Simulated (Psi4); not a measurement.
**C2H5AlN2: single-point calculation (part 1 of 2)**

C2H5AlN2, computed with M06-2X/def2-SVP, UKS (Psi4 1.11).

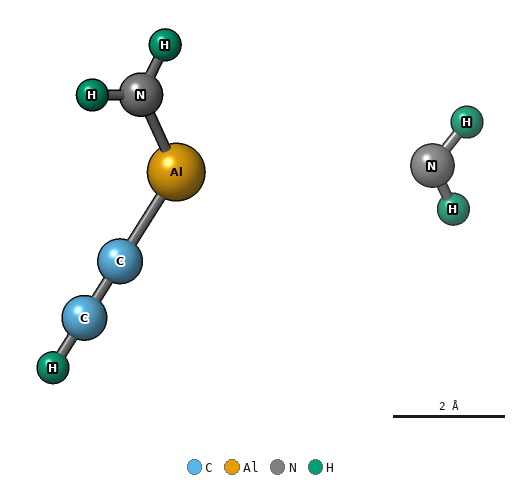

**Figure 1.** The structure (ball-and-stick view, seen at a tilt). Sticks mark near contacts.

## The input (job.py)
```python
import psi4

psi4.set_memory('1600 MB')
psi4.set_num_threads(1)
psi4.core.set_output_file('run.log', False)

with open('c2h5aln2.xyz') as f:
    atoms = ''.join(f.readlines()[2:])
m = psi4.geometry('0 1\n' + atoms + 'symmetry c1')

psi4.set_options({
    'basis': 'def2-SVP',
    'reference': 'uks',
    'guess_mix': True,
})

psi4.set_options({'reference': 'uhf', 'stability_analysis': 'follow', 'max_attempts': 5})
psi4.energy('scf')
psi4.set_options({'reference': 'uks', 'stability_analysis': 'none', 'guess': 'read', 'guess_mix': False})

result = psi4.energy('m06-2x', molecule=m)
print(f'm06-2x energy: {result:.10f} Eh')
```

## File c2h5aln2.xyz
```
10
C2H5AlN2
C     -2.331900     4.667319     1.618904
C     -1.309700     4.139819     1.243404
Al     0.301900     3.308219     0.651404
N      0.247600    -1.861100    -0.467000
N      1.758600     4.289119     0.495704
H     -3.232900     5.132219     1.949804
H      1.027400    -2.410800    -0.785900
H     -0.574800    -2.435200    -0.383700
H      1.786200     5.273319     0.704304
H      2.663900     3.969619     0.195304
```

Run on 1 thread of Intel Xeon @ 2.50GHz (Skylake/Cascade Lake), 64 GiB of memory available, shared host.

Command:
```bash
python job.py
```

## The program's output
```
=> Loading Basis Set <=

    Name: DEF2-SVP
    Role: ORBITAL
    Keyword: BASIS

         ---------------------------------------------------------
                                   SCF
                              UHF Reference
                        1 Threads,   1525 MiB Core
         ---------------------------------------------------------

  ==> Geometry <==

    Molecular point group: c1
    Full point group: C1

    Geometry (in Angstrom), charge = 0, multiplicity = 1:

       Center              X                  Y                   Z               Mass
    ------------   -----------------  -----------------  -----------------  -----------------
         C           -2.263140516040     1.828344840566     0.976032066019    12.000000000000
         C           -1.240940516040     1.300844840566     0.600532066019    12.000000000000
         AL           0.370659483960     0.469244840566     0.008532066019    26.981538530000
         N            0.316359483960    -4.700074159434    -1.109871933981    14.003074004430
         N            1.827359483960     1.450144840566    -0.147167933981    14.003074004430
         H           -3.164140516040     2.293244840566     1.306932066019     1.007825032230
         H            1.096159483960    -5.249774159434    -1.428771933981     1.007825032230
         H           -0.506040516040    -5.274174159434    -1.026571933981     1.007825032230
         H            1.854959483960     2.434344840566     0.061432066019     1.007825032230
         H            2.732659483960     1.130644840566    -0.447567933981     1.007825032230

  Running in c1 symmetry.

  Rotational constants: A =      0.11032  B =      0.03283  C =      0.02530 [cm^-1]
  Rotational constants: A =   3307.32752  B =    984.31123  C =    758.55397 [MHz]
  Nuclear repulsion =  147.755380832264080

  Charge       = 0
  Multiplicity = 1
  Electrons    = 44
  Nalpha       = 22
  Nbeta        = 22

  ==> Algorithm <==

  SCF Algorithm Type is DF.
  DIIS enabled.
  MOM disabled.
  Fractional occupation disabled.
  Guess Type is SAD.
  Energy threshold   = 1.00e-06
  Density threshold  = 1.00e-06
  Integral threshold = 1.00e-12

  ==> Primary Basis <==

  Basis Set: DEF2-SVP
    Blend: DEF2-SVP
    Number of shells: 47
    Number of basis functions: 99
    Number of Cartesian functions: 104
    Spherical Harmonics?: true
    Max angular momentum: 2

   => Loading Basis Set <=

    Name: (DEF2-SVP AUX)
    Role: JKFIT
    Keyword: DF_BASIS_SCF

  ==> Integral Setup <==

  DFHelper Memory: AOs need 0.034 GiB; user supplied 1.118 GiB.
  SCF_SUBTYPE=INCORE selected. In-core MEM_DF algorithm will be used.
  Using in-core AOs.

  ==> MemDFJK: Density-Fitted J/K Matrices <==

    J tasked:                   Yes
    K tasked:                   Yes
    wK tasked:                   No
    Memory [MiB]:              1144
    Algorithm:                 Core
    Schwarz Cutoff:           1E-12
    Mask sparsity (%):      21.7529
    Fitting Condition:        1E-10

   => Auxiliary Basis Set <=

  Basis Set: (DEF2-SVP AUX)
    Blend: DEF2-UNIVERSAL-JKFIT
    Number of shells: 168
    Number of basis functions: 522
    Number of Cartesian functions: 619
    Spherical Harmonics?: true
    Max angular momentum: 4

  Minimum eigenvalue in the overlap matrix is 8.1523197132E-04.
  Reciprocal condition number of the overlap matrix is 1.7473590123E-04.
    Using symmetric orthogonalization.

  ==> Pre-Iterations <==

  SCF Guess: Superposition of Atomic Densities via on-the-fly atomic UHF (no occupation information).

   -------------------------
    Irrep   Nso     Nmo
   -------------------------
     A         99      99
   -------------------------
    Total      99      99
   -------------------------

  ==> Iterations <==

                           Total Energy        Delta E     RMS |[F,P]|

   @DF-UHF iter SAD:  -427.12278751831400   -4.27123e+02   0.00000e+00
  Mixing beta HOMO/LUMO orbitals (22,23)
   @DF-UHF iter   1:  -428.59483092727532   -1.47204e+00   7.90840e-03 DIIS/ADIIS
   @DF-UHF iter   2:  -426.91910507772923    1.67573e+00   1.54894e-02 DIIS/ADIIS
   @DF-UHF iter   3:  -419.34567486176411    7.57343e+00   2.76397e-02 DIIS/ADIIS
   @DF-UHF iter   4:  -428.53216885072078   -9.18649e+00   8.63272e-03 DIIS/ADIIS
   @DF-UHF iter   5:  -428.84947064662225   -3.17302e-01   3.01720e-03 DIIS/ADIIS
   @DF-UHF iter   6:  -428.89241952062326   -4.29489e-02   1.23328e-03 DIIS/ADIIS
   @DF-UHF iter   7:  -428.48764677285868    4.04773e-01   6.92945e-03 DIIS/ADIIS
   @DF-UHF iter   8:  -428.57071943096395   -8.30727e-02   6.15957e-03 DIIS/ADIIS
   @DF-UHF iter   9:  -428.59019996117109   -1.94805e-02   6.09229e-03 DIIS/ADIIS
   @DF-UHF iter  10:  -428.55399193640142    3.62080e-02   6.37721e-03 DIIS/ADIIS
   @DF-UHF iter  11:  -428.57927168157823   -2.52797e-02   6.19236e-03 DIIS/ADIIS
   @DF-UHF iter  12:  -428.61038044045893   -3.11088e-02   6.03852e-03 DIIS/ADIIS
   @DF-UHF iter  13:  -428.69453759886704   -8.41572e-02   5.61104e-03 DIIS/ADIIS
   @DF-UHF iter  14:  -429.09055107828465   -3.96013e-01   2.69478e-03 DIIS/ADIIS
   @DF-UHF iter  15:  -429.08897796598103    1.57311e-03   2.58827e-03 DIIS/ADIIS
   @DF-UHF iter  16:  -429.09306747233506   -4.08951e-03   2.03183e-03 DIIS/ADIIS
   @DF-UHF iter  17:  -429.11346160242596   -2.03941e-02   1.00944e-03 DIIS/ADIIS
   @DF-UHF iter  18:  -429.14045720342506   -2.69956e-02   4.69373e-04 DIIS/ADIIS
   @DF-UHF iter  19:  -429.14312665798309   -2.66945e-03   5.18236e-04 DIIS/ADIIS
   @DF-UHF iter  20:  -429.14474965901763   -1.62300e-03   1.97806e-04 DIIS/ADIIS
   @DF-UHF iter  21:  -429.14523558755718   -4.85929e-04   8.64881e-05 DIIS
   @DF-UHF iter  22:  -429.14535572571134   -1.20138e-04   4.33176e-05 DIIS
   @DF-UHF iter  23:  -429.14540724175589   -5.15160e-05   3.02286e-05 DIIS
   @DF-UHF iter  24:  -429.14544797066355   -4.07289e-05   2.78336e-05 DIIS
   @DF-UHF iter  25:  -429.14547778737955   -2.98167e-05   2.11975e-05 DIIS
   @DF-UHF iter  26:  -429.14549957607755   -2.17887e-05   1.01260e-05 DIIS
   @DF-UHF iter  27:  -429.14550187035917   -2.29428e-06   2.64225e-06 DIIS
   @DF-UHF iter  28:  -429.14550202223916   -1.51880e-07   8.66972e-07 DIIS
  Energy and wave function converged.

    Wavefunction stable under totally symmetric rotations.
    Lowest totally symmetric eigenvalue: 0.017212
    Lowest UHF->UHF stability eigenvalues:
       A 0.017212

    Stability analysis over.

  ==> Post-Iterations <==

   @Spin Contamination Metric:   1.010533605E+00
   @S^2 Expected:                0.000000000E+00
   @S^2 Observed:                1.010533605E+00
   @S   Expected:                0.000000000E+00
   @S   Observed:                0.000000000E+00

    Orbital Energies [Eh]
    ---------------------

    Alpha Occupied:

       1A    -58.442732     2A    -15.580589     3A    -15.517800
       4A    -11.229912     5A    -11.196327     6A     -4.874073
       7A     -3.194972     8A     -3.193536     9A     -3.187918
      10A     -1.144069    11A     -1.082748    12A     -0.988343
      13A     -0.716494    14A     -0.660468    15A     -0.630897
      16A     -0.589510    17A     -0.522702    18A     -0.505929
      19A     -0.484755    20A     -0.402093    21A     -0.387895
      22A     -0.384087

    Alpha Virtual:

      23A      0.061301    24A      0.102769    25A      0.148306
      26A      0.180394    27A      0.200467    28A      0.217002
      29A      0.233240    30A      0.235491    31A      0.258428
      32A      0.271281    33A      0.280446    34A      0.324001
      35A      0.436177    36A      0.507732    37A      0.521760
      38A      0.611656    39A      0.643129    40A      0.671355
      41A      0.701646    42A      0.728807    43A      0.756184
      44A      0.765621    45A      0.767393    46A      0.817713
      47A      0.841383    48A      0.854684    49A      0.894803
      50A      0.921013    51A      0.925970    52A      0.930297
      53A      0.953253    54A      0.964254    55A      1.031167
      56A      1.039837    57A      1.081806    58A      1.086192
      59A      1.127173    60A      1.180732    61A      1.227120
      62A      1.261551    63A      1.324896    64A      1.511407
      65A      1.536003    66A      1.560360    67A      1.609059
      68A      1.621362    69A      1.633928    70A      1.744258
      71A      1.832828    72A      1.835760    73A      1.917639
      74A      1.945649    75A      2.042923    76A      2.143089
      77A      2.168633    78A      2.209529    79A      2.263897
      80A      2.265118    81A      2.396952    82A      2.397644
      83A      2.445950    84A      2.497217    85A      2.552069
      86A      2.769046    87A      2.845490    88A      2.891121
      89A      2.955153    90A      3.047800    91A      3.062713
      92A      3.070565    93A      3.079430    94A      3.168796
      95A      3.462725    96A      3.500037    97A      3.682716
      98A      3.719484    99A      4.050476

    Beta Occupied:

       1A    -58.448043     2A    -15.547722     3A    -15.519350
       4A    -11.230617     5A    -11.199169     6A     -4.883935
       7A     -3.202931     8A     -3.199144     9A     -3.197133
      10A     -1.086005    11A     -1.024812    12A     -0.991336
      13A     -0.719529    14A     -0.636490    15A     -0.633681
      16A     -0.611498    17A     -0.537658    18A     -0.439537
      19A     -0.401333    20A     -0.395414    21A     -0.382045
      22A     -0.288329

    Beta Virtual:

      23A      0.072975    24A      0.133924    25A      0.151244
      26A      0.174210    27A      0.191147    28A      0.216289
      29A      0.222972    30A      0.224398    31A      0.258490
      32A      0.266015    33A      0.268243    34A      0.284955
      35A      0.432288    36A      0.482842    37A      0.495626
      38A      0.571036    39A      0.613228    40A      0.640910
      41A      0.686837    42A      0.718455    43A      0.744091
      44A      0.758771    45A      0.767388    46A      0.839524
      47A      0.842935    48A      0.853741    49A      0.881398
      50A      0.922096    51A      0.930855    52A      0.958751
      53A      0.979090    54A      1.029971    55A      1.062282
      56A      1.086928    57A      1.097161    58A      1.101016
      59A      1.126479    60A      1.178730    61A      1.215310
      62A      1.256786    63A      1.317524    64A      1.533533
      65A      1.553343    66A      1.560378    67A      1.608101
      68A      1.618777    69A      1.645899    70A      1.785568
      71A      1.831254    72A      1.834114    73A      1.916099
      74A      1.942531    75A      2.041183    76A      2.140071
      77A      2.165641    78A      2.207947    79A      2.262019
      80A      2.263185    81A      2.395513    82A      2.456050
      83A      2.476025    84A      2.494538    85A      2.552176
      86A      2.844116    87A      2.851429    88A      2.955199
      89A      2.972315    90A      3.044753    91A      3.068715
      92A      3.076746    93A      3.090778    94A      3.165473
      95A      3.496993    96A      3.499302    97A      3.697745
      98A      3.717343    99A      4.048827

    Final Occupation by Irrep:
              A
    DOCC [    22 ]
    SOCC [     0 ]
    NA   [    22 ]
    NB   [    22 ]

  @DF-UHF Final Energy:  -429.14550202223916

   => Energetics <=

    Nuclear Repulsion Energy =            147.7553808322640805
    One-Electron Energy =                -884.3081285689399920
    Two-Electron Energy =                 307.4072457144367263
    Total Energy =                       -429.1455020222391568

  UHF NO Occupations:
  HONO-2 :   20  A 1.9991156
  HONO-1 :   21  A 1.9975119
  HONO-0 :   22  A 1.0000135
  LUNO+0 :   23  A 0.9999865
  LUNO+1 :   24  A 0.0024881
  LUNO+2 :   25  A 0.0008844
  LUNO+3 :   26  A 0.0007065

Computation Completed

Properties will be evaluated at   0.000000,   0.000000,   0.000000 [a0]

Properties computed using the SCF density matrix

 Multipole Moments:

 ------------------------------------------------------------------------------------
     Multipole            Electronic (a.u.)      Nuclear  (a.u.)        Total (a.u.)
 ------------------------------------------------------------------------------------

 L = 1.  Multiply by 2.5417464519 to convert [e a0] to [Debye]
 Dipole X            :         -1.2973115            1.5377028            0.2403913
 Dipole Y            :          4.1929489           -4.7997116           -0.6067627
 Dipole Z            :          1.2484694           -1.4428533           -0.1943839
 Magnitude           :                                                    0.6809802
```

The Psi4 run behind this (10 atoms in its input) took 23 s (wall time) on one thread of Intel Xeon Platinum 8259CL (Skylake/Cascade Lake). The machine was shared, so the time is rough.
